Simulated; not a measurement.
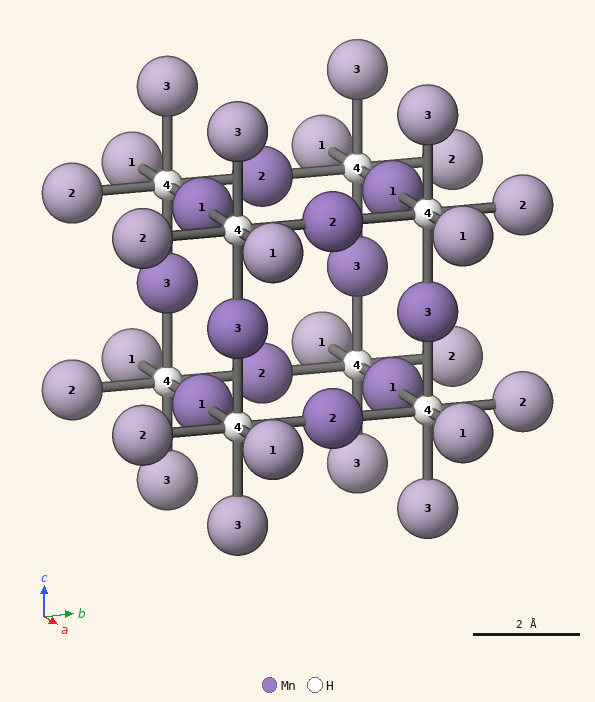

**Figure 1.** The input geometry (ball-and-stick view of the cell of the calculation, seen slightly off an axis; neighbours outside the cell are drawn fainter; atoms are numbered from 1 in the order of the input). Near neighbours in the crystal (not all of them lie inside the picture): Mn has 2 H at 1.92 Å; H has 6 Mn at 1.92 Å.

**Run report: Mn3H, single-point calculation**

- system: Mn3H (Pm-3m, 4 atoms in the cell)
- method: DFT PBE, scalar-relativistic, plane waves, PAW, spin-polarised

The structure was made by swapping elements on the sites of another compound; it need not be a known phase. It belongs to a series of runs on one base structure; here: ReO3 type (Pm-3m, No. 221). Figures and captions count atoms from 1; the log counts them from 0 in places.

**Output**
```
Engine: dft, x86_64-unknown-linux-gnu
Pseudopotentials: kind: paw
Pseudopotential: Mn, paw, valence charge 15, recommended cutoff 420 eV (normal), Mn.paw
Pseudopotential: H, paw, valence charge 1, recommended cutoff 420 eV (normal), H.paw
Functional definition: PBE
  parameter kappa = 0.804
  parameter beta = 0.06672455060314922
  exchange = pbe_x(kappa = kappa, mu = beta*pi^2/3)
  correlation = pbe_c(beta = beta)
Crystal: 4 atoms, lattice volume = 57.027 Å³
Basis set: ecut = 420 eV, 1141 PW (Γ), exchange–correlation on 54×54×54 points (8 copies of the dense FFT grid, shifted against one another)
Bands: 35, of which v1, the nominal top of the filled ones, is band 23 counted from 1 (22 counted from 0)
Symmetry: 48 space group operations
Space group: Pm-3m (ITA 221), of the structure as read, at distance tolerance 3.8e-5 Å
Magnetic group: BNS 221.92 (UNI 1594), of the structure as read, at distance tolerance 3.8e-5 Å
k-points: 20 of 216
Non-local potential: Mn, projectors of the file, l = 0: 3, l = 1: 2, l = 2: 3, l = 3: 1
Non-local potential: H, projectors of the file, l = 0: 2, l = 1: 1
PAW form: soft (Blöchl's): semilocal exchange-correlation on the pseudo side does not see the compensation charge
PAW one-centre angular grid: Mn, 590 points (default); XC on 64 Gauss nodes
PAW one-centre angular grid: H, 110 points (default); XC on 64 Gauss nodes
Initial density: superposition of atomic densities (chi_scale 0.1, normalization cell, long waves kept (reshape's long-wave potential 0.01 eV rms))
Starting moments: Σ|m| = 12 μB on 3 of 4 sites
Initial wavefunctions: pseudopotential atomic-orbital guess
Functional: x = pbe(κ = 0.804, μ = 0.2195149727645171), c = pbe(β = 0.06672455060314922)
SCF iter   1: F=—  HF=-11709.480650 eV  |F-HF|=—  |Δ(HF+E_count)|=         —  Δρ=3.98e-2 (↑2.56e-2 ↓3.98e-2)  dr2=2.01e0  dr2_m=1.50e-1  M=11.152 μB ∫|m|=11.226 μB  β_m=0.30  ethr=3.10e-3  ⟨swp⟩=5.5  Hψ=4822  notcnv=0
Mixer restart at iter 1: flushing history
preconditioner: auto → Kerker (q_TF=auto, 2.632 Å⁻¹)  [metal: Δε(μ)=0.053 eV  Ē_g=6.854 eV  σ=0.100 eV  W_gap=0.29  n_scr=18 (ndim 8)  ℏωp=23.1 eV  f_vac=0.004  D(μ)=2.77/eV (n_scr^D=26)]
spin=Collinear: Kerker preconditioning applied to the charge; magnetization (m = ρ↑ − ρ↓) channel mixes plain (no charge-response kernel on spin).
spin-set hold released at iteration 1 (the charge has settled, or the pull on large starting moments outlasts its swing): the magnetisation degrees of freedom join the quasi-Newton model from the next iteration; the mixer history was flushed
SCF iter   2: F=—  HF=-11709.285368 eV  |F-HF|=—  |Δ(HF+E_count)|=   1.95e-1  Δρ=2.64e-2 (↑1.08e-2 ↓2.64e-2)  dr2=7.74e-1  dr2_m=1.06e-1  M=11.097 μB ∫|m|=11.182 μB  β_m=0.46  ethr=3.10e-3  ⟨swp⟩=2.0  Hψ=2095  notcnv=0  defer=112
preconditioner: auto → Resta (q_TF=auto, 2.632 Å⁻¹)  ε∞=12.5  [insulator: Δε(μ)=0.112 eV  Ē_g=6.798 eV  σ=0.100 eV  W_gap=0.55  n_scr=18 (ndim 8)  ℏωp=23.1 eV  f_vac=0.003  D(μ)=2.46/eV (n_scr^D=18)  ε∞_Penn≈12.5]
spin=Collinear: Resta preconditioning applied to the charge; magnetization (m = ρ↑ − ρ↓) channel mixes plain (no charge-response kernel on spin).
SCF iter   3: F=—  HF=-11709.192566 eV  |F-HF|=—  |Δ(HF+E_count)|=   9.28e-2  Δρ=1.25e-2 (↑6.22e-3 ↓1.25e-2)  dr2=2.03e-1  dr2_m=3.20e-2  M=10.959 μB ∫|m|=11.063 μB  β_m=0.64  ethr=1.68e-3  ⟨swp⟩=2.0  Hψ=1864  notcnv=0  defer=112
SCF iter   4: F=—  HF=-11709.152050 eV  |F-HF|=—  |Δ(HF+E_count)|=   4.05e-2  Δρ=6.25e-3 (↑6.25e-3 ↓2.20e-3)  dr2=2.01e-2  dr2_m=4.18e-3  M=10.804 μB ∫|m|=10.924 μB  β_m=0.82  ethr=4.41e-4  ⟨swp⟩=2.2  Hψ=2315  notcnv=0  defer=115
SCF iter   5: F=—  HF=-11709.150396 eV  |F-HF|=—  |Δ(HF+E_count)|=   1.65e-3  Δρ=2.19e-3 (↑2.19e-3 ↓4.94e-4)  dr2=2.34e-3  dr2_m=5.66e-4  M=10.799 μB ∫|m|=10.918 μB  β_m=0.74  ethr=4.38e-5  ⟨swp⟩=2.4  Hψ=2282  notcnv=0  defer=115
SCF iter   6: F=—  HF=-11709.150469 eV  |F-HF|=—  |Δ(HF+E_count)|=   7.25e-5  Δρ=1.21e-3 (↑1.21e-3 ↓2.60e-4)  dr2=9.29e-4  dr2_m=1.71e-4  M=10.801 μB ∫|m|=10.921 μB  β_m=0.87  ethr=5.09e-6  ⟨swp⟩=1.1  Hψ=1328  notcnv=0  defer=115
SCF iter   7: F=—  HF=-11709.150432 eV  |F-HF|=—  |Δ(HF+E_count)|=   3.68e-5  Δρ=8.63e-5 (↑7.12e-5 ↓8.63e-5)  dr2=1.80e-5  dr2_m=1.73e-7  M=10.803 μB ∫|m|=10.923 μB  β_m=0.92  ethr=2.02e-6  ⟨swp⟩=2.1  Hψ=1583  notcnv=0  defer=115
SCF iter   8: F=—  HF=-11709.150431 eV  |F-HF|=—  |Δ(HF+E_count)|=   1.31e-6  Δρ=1.01e-4 (↑1.01e-4 ↓3.44e-5)  dr2=7.02e-6  dr2_m=7.44e-7  M=10.803 μB ∫|m|=10.923 μB  β_m=0.96  ethr=3.92e-8  ⟨swp⟩=2.0  Hψ=1625  notcnv=0  defer=115
SCF iter   9: F=—  HF=-11709.150430 eV  |F-HF|=—  |Δ(HF+E_count)|=   6.34e-8  Δρ=1.47e-5 (↑1.47e-5 ↓7.04e-6)  dr2=1.07e-7  dr2_m=4.00e-8  M=10.803 μB ∫|m|=10.923 μB  β_m=0.98  ethr=1.53e-8  ⟨swp⟩=2.2  Hψ=1649  notcnv=0  defer=115
SCF iter  10: F=-11709.150431 eV  HF=-11709.150431 eV  |F-HF|=1.02e-8  |Δ(HF+E_count)|=   6.03e-8  Δρ=7.43e-6 (↑7.43e-6 ↓2.10e-6)  dr2=2.38e-8  dr2_m=8.56e-9  M=10.803 μB ∫|m|=10.922 μB  ethr=2.17e-10  ⟨swp⟩=9.2  Hψ=5197  notcnv=0
SCF 1 converged in 10 iterations: F = -11709.150431 eV  dr2 = 2.38e-8
  greatest PAW one-centre occupation: 1.002 electrons in one spin orbital (limit 2), on the Mn atom at site 0 (counted from 0), in its partial waves of l = 1
```

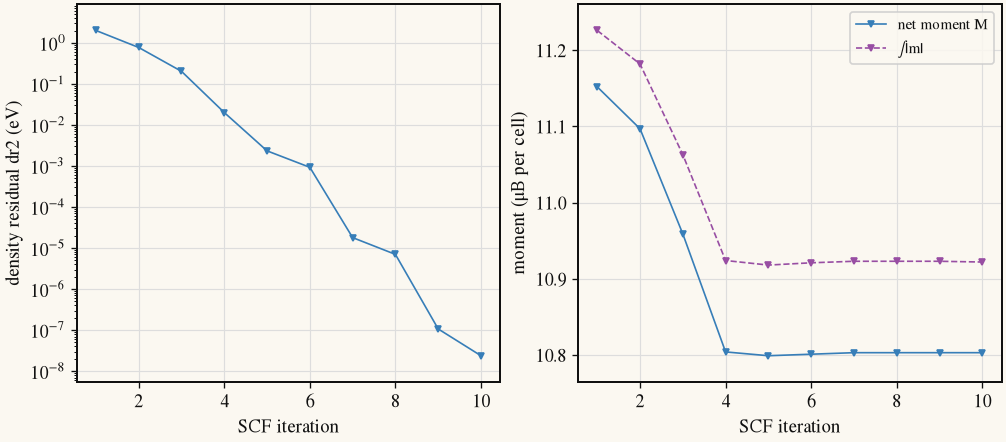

**Figure 2.** Convergence of the self-consistent field: density residual dr2 and magnetic moment against the SCF iteration. The residual falls at every step. The net moment goes from 11.2 to 10.8 μB per cell.

```
SCF converged after 10 iterations
Magnetization: 10.8028 μB (28.4014 up, 17.5986 down)
Absolute magnetization: 10.9225 μB (∫|ρ↑−ρ↓|, with the PAW one-centre terms)
Spin contamination: 0.1127 ħ² per cell (⟨S²⟩ above its minimum at these occupations)
Per-site moments (μB) at R_I (Å): [(2.9334762223231086, 0.793879230725625), (2.9334762223231095, 0.793879230725625), (2.9334762223231077, 0.793879230725625), (-0.009160960947112587, 0.793879230725625)]
Free energy (F): -11709.150431 eV
Harris-Foulkes:  -11709.150431 eV  (|F-HF|=1.02e-8)
Internal energy: -11709.135823 eV  (E = F + TS)
E sigma→0 (E₀):  -11709.143127 eV
Entropy (-TS):   -0.014608 eV (-3.652 meV/atom)
Fermi energy:    10.753840 eV
--- Per-component energies (eV) ---
  E_band       = -881.726338
  E_kinetic    = 921.237672
  E_local      = -6897.371666  (includes V_loc(G=0)·N_el)
  E_nonlocal   = 747.550027
  E_hartree    = 2853.044314
  E_xc         = -344.032860
  E_vxc        = -440.084951  (∫ρ·V_xc dr)
  E_paw        = -3914.757937  (= ΣΔE_a)
  E_vpaw       = -919.158925  (= ΣTr[D̂ρ^β])
  E_aug_tail   = -0.001177  (compensation charges beyond the density's cutoff)
  E_ewald      = -5074.804196
  E_smearing   = -0.014608  (= −TS)
  E_closure    = 0.000000  (closes the sum)
  Σ components = -11709.150431   (vs F -11709.150431, Δ=0.00e0)
--- Forces (eV/Å), atoms counted from 1 ---
  atom   1  Mn     0.00000000    -0.00000000     0.00000000
  atom   2  Mn     0.00000000     0.00000000     0.00000000
  atom   3  Mn     0.00000000     0.00000000     0.00000000
  atom   4  H     -0.00000000    -0.00000000    -0.00000000
  max |Σ_I F_I| component: 7.79e-29 eV/Å
--- Stress (GPa, compression-positive) ---
       -2.559124       0.000000       0.000000
       -0.000000      -2.559124       0.000000
        0.000000       0.000000      -2.559124
  P = ⅓ Tr σ = -2.5591 GPa (-25.591 kbar)
--- Band table (eV; the first three rows and the last of 40) ---
  k-point 0 ↑: bands = ["-69.7154", "-69.6676", "-69.6676", "-38.5585", "-38.5585", "-38.5585", "-38.4826", "-38.4826", "-38.4826", "-38.3015", "-38.3015", "-38.3015", "1.1319", "5.7883", "7.4828", "7.4828", "7.4828", "7.5077", "7.5077", "9.4118", "9.4118", "9.4118", "9.8461", "9.8461", "10.3481", "10.8259", "10.8259", "10.8259", "13.2001", "13.2001", "13.2001", "15.9373", "18.2738", "18.2738", "23.5767"]
  k-point 1 ↑: bands = ["-69.7126", "-69.6704", "-69.6676", "-38.5520", "-38.5520", "-38.5494", "-38.4846", "-38.4846", "-38.4831", "-38.3125", "-38.3060", "-38.3060", "1.3477", "5.9791", "7.5050", "7.5378", "7.5858", "7.5858", "7.6802", "9.3423", "9.3423", "9.3457", "9.6613", "9.8485", "10.2254", "10.3354", "10.3354", "10.8262", "11.6986", "13.9380", "13.9380", "16.2443", "18.3446", "19.8592", "21.8257"]
  k-point 2 ↑: bands = ["-69.7053", "-69.6777", "-69.6676", "-38.5362", "-38.5362", "-38.5279", "-38.4911", "-38.4911", "-38.4841", "-38.3378", "-38.3155", "-38.3155", "1.8540", "6.4710", "7.4256", "7.6617", "7.8868", "7.8868", "8.1122", "9.0473", "9.0473", "9.1670", "9.1995", "9.7279", "9.7279", "9.7951", "9.8702", "9.9514", "10.8267", "15.3523", "15.3523", "16.2080", "18.5680", "20.2117", "20.2117"]
  k-point 19 ↓: bands = ["-65.9889", "-65.9889", "-65.9889", "-35.1381", "-34.8735", "-34.8735", "-34.8735", "-34.8285", "-34.8285", "-34.6851", "-34.6851", "-34.6851", "4.7427", "8.6864", "8.6864", "8.6864", "9.5069", "11.6473", "11.6473", "11.6473", "12.5645", "12.5645", "12.5645", "12.6785", "12.6785", "12.6785", "13.2920", "13.2920", "13.8795", "13.8795", "13.8795", "17.4108", "17.4108", "17.4108", "18.4712"]
--- Löwdin populations: 4 sites ---
  site symbol       q [e]    m [muB]
     0     Mn     14.7493     3.6167
     1     Mn     14.7493     3.6167
     2     Mn     14.7493     3.6167
     3      H      1.2626    -0.0633
  spilling = 0.010641 (of n_electrons = 46.000000)
```

**File populations.tsv**
```
# site	symbol	l	j	q_up	q_dn
# orbitals = lowdin
# n_electrons = 46.000000
# spilling = 0.010641
0	Mn	0_3S	-	0.999581	0.999632
0	Mn	0_4S	-	0.459430	0.461565
0	Mn	1_3P	-	2.999088	2.997444
0	Mn	2_3D	-	4.724901	1.107672
1	Mn	0_3S	-	0.999581	0.999632
1	Mn	0_4S	-	0.459430	0.461565
1	Mn	1_3P	-	2.999088	2.997444
1	Mn	2_3D	-	4.724901	1.107672
2	Mn	0_3S	-	0.999581	0.999632
2	Mn	0_4S	-	0.459430	0.461565
2	Mn	1_3P	-	2.999088	2.997444
2	Mn	2_3D	-	4.724901	1.107672
3	H	0_1S	-	0.599624	0.662955
```

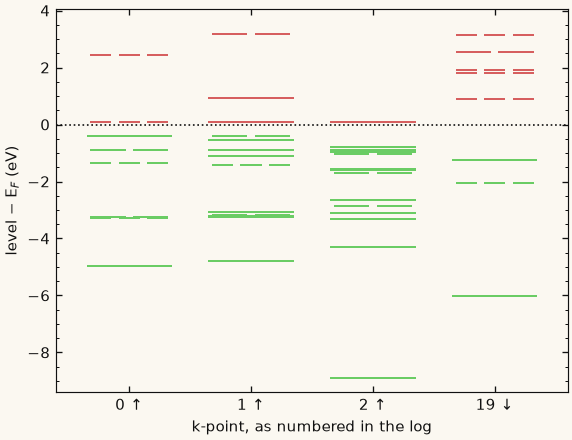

**Figure 3.** Kohn–Sham levels near the Fermi level (dotted) at the few k-points that the log prints; levels within 0.02 eV of each other stand side by side. The system is metallic on the full mesh.

The run was set up as follows.

**The input**
```yaml
crystal:
  lattice:
    - [3.8491114217, 0.0, 0.0]
    - [0.0, 3.8491114217, 0.0]
    - [0.0, 0.0, 3.8491114217]
  atoms:
    - { symbol: Mn, position: [0.5, 0.0, 0.0], spin: 4.0 }
    - { symbol: Mn, position: [0.0, 0.5, 0.0], spin: 4.0 }
    - { symbol: Mn, position: [0.0, 0.0, 0.5], spin: 4.0 }
    - { symbol: H, position: [0.0, 0.0, 0.0] }
basis:
  ecutwfc: 420
kpoints:
  mp_grid: { grid: [6, 6, 6] }
hamiltonian:
  xc: pbe
scf:
  occupations: { method: gaussian, width: 0.1 }
  lower_state_search: "off"
output:
  forces: true
  stress: true
  eigenvalues: true
  populations: true
magnetization:
  spin_polarized: true
```

Run as:
```bash
dft run input.yaml --threads 1 --pin off --max-ram 2560MiB --backend cpu --events-out ev --progress --plain --runs-dir out
```

**Results in brief**

```tsv
quantity	value
outcome	converged
space group (tolerance 0.01 Å)	Pm-3m (221)
electrons treated	46
free energy	−11709.1504 eV
Fermi energy	10.754 eV
gap on the k-point mesh	none (metallic)
net moment of the cell	10.80 μB
integrated absolute moment	10.92 μB
pressure	−2.56 GPa
largest force (length of the vector)	under 0.001 eV/Å
hardware	1 thread of Intel Xeon @ 2.50GHz (Skylake/Cascade Lake), 192 GiB of memory available, shared host
wall time	7.1 s
peak memory	0.4 GiB
```
